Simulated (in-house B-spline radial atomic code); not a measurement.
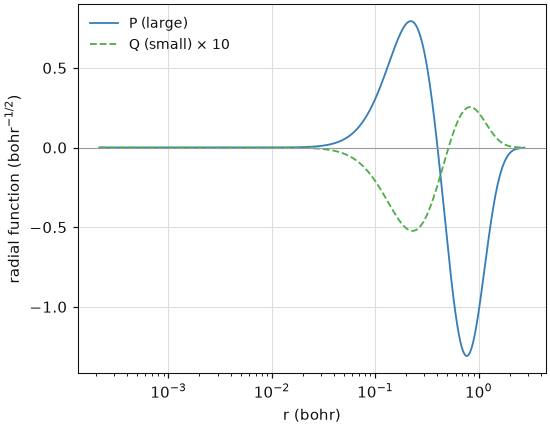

System: the neptunium ion Np²⁷⁺, configuration [Kr] 4d10 4f14 5s2 5p3 5f1 (5p1/2: 1, 5p3/2: 2, 5f7/2: 1). Level of theory: Dirac-Hartree-Fock, average of configuration, Fermi nucleus, basis-set limit. Computed with an in-house B-spline radial code.

The plot shows the large and small radial components of the 5f7/2 spinor.

Q: Describe it and give its main numbers.

Answer: The spinor has κ = −4: the large component has l = 3 and 1 radial node (r = 0.402 bohr), the small one has l = 4. The small component carries 0.089 % of the norm; ⟨r⟩ = 0.795 bohr and the eigenvalue is −572.3 eV.

Timing: the calculation behind this needed 1.6 s (wall time) on one thread (processor not recorded).
